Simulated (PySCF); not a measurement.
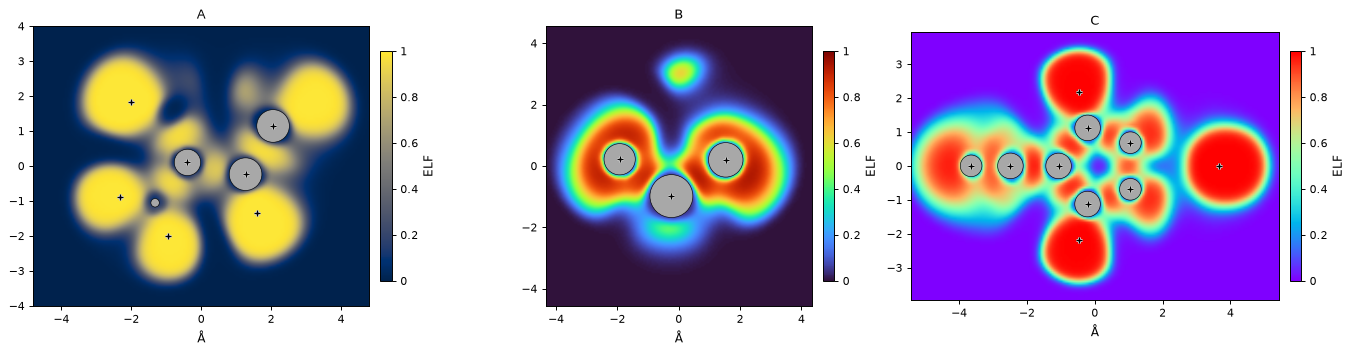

The electron localisation function of 3 systems, each on a plane through atoms (crosses mark nuclei in the plane; grey discs cover the cores).

Theory: PBE0/pcSseg-1, SCF density, gas phase, non-relativistic (PySCF).

System 1: C3H10B4, the plane of atoms B4, B5 and C6. Geometry: GFN2-xTB.

| atom | x (Å) | y (Å) | z (Å) |
| --- | --- | --- | --- |
| C | -0.9989 | -0.4706 | 0.2485 |
| B | -1.3167 | 0.6177 | 1.2363 |
| B | 0.2755 | 1.0181 | -1.4350 |
| B | 0.2818 | 1.2912 | 1.6153 |
| B | 0.5070 | -0.2019 | 1.1261 |
| C | 0.2062 | -0.2661 | -0.5419 |
| H | -1.4720 | -1.4445 | 0.2068 |
| H | -2.2350 | 0.6779 | 1.9593 |
| H | 0.9316 | 1.9545 | -1.1834 |
| H | 0.7117 | 2.1367 | 2.2979 |
| H | 0.9517 | -1.1613 | 1.6399 |
| C | 0.7173 | -1.5022 | -1.2763 |
| H | 0.5966 | -2.3956 | -0.6669 |
| H | 1.7742 | -1.3921 | -1.5155 |
| H | 0.1768 | -1.6436 | -2.2133 |
| H | -0.7716 | 1.7632 | 0.9399 |
| H | -0.3361 | 1.0186 | -2.4377 |

System 2: ClH5SSi2 (SMILES [SiH3]S[SiH2]Cl), the plane of atoms S2, Si3 and Cl4. Geometry: PBE0-D3(BJ)/def2-SVP.

```xyz
9

Si   -0.8494    0.5339    1.1436
S     0.5697   -0.1518    2.6234
Si    2.3649    0.1766    1.5253
Cl    2.4388    2.1132    0.7970
H    -1.0045    2.0139    1.1928
H    -0.3959    0.1158   -0.2157
H    -2.1398   -0.1253    1.4873
H     2.4562   -0.7243    0.3453
H     3.4913   -0.0366    2.4697
```

System 3: C4H5N3Si, the plane of atoms C4, N5 and N6. Geometry: B3LYP-D3(BJ)/def2-SVP.

```xyz
13

N     4.0395    0.0625   -0.7049
C     2.9120    0.0370   -0.4289
C     1.5289    0.0060   -0.0966
C     0.6957   -1.1299   -0.0067
N    -0.5094   -0.7328    0.4093
N    -0.5054    0.6335    0.5546
Si   -2.3055   -0.0003    0.0701
C     0.7022    1.1023    0.2303
H     0.9292   -2.1739   -0.2054
H    -2.7419   -1.0831   -0.8643
H    -2.9472   -0.1453    1.3944
H    -2.7394    1.2606   -0.6066
H     0.9414    2.1635    0.2547
```

Question: Which map belongs to which system?

Answer: Panel A is system 1, C3H10B4: the plane holds B, C and H. B–B (1.59 Å): the ELF peaks at about 0.95 between the atoms (localised, covalent bonding). Panel B is system 2, ClH5SSi2: the plane holds S, Si and Cl. Si–Cl (2.07 Å): the ELF peaks at about 0.90 between the atoms, as expected for a shared but strongly polarised pair. Panel C is system 3, C4H5N3Si: the plane holds N, C and H. C–N (1.16 Å): the ELF peaks at about 0.85 between the atoms: a multiple bond.

Run times: 3 timed runs behind this (PBE0/pcSseg-1 NMR shielding; inputs of 9 to 17 atoms) needed 12 to 23 s of wall time each, on one thread of Arm Neoverse V1 or Arm Neoverse V2. The hosts were shared with other jobs.
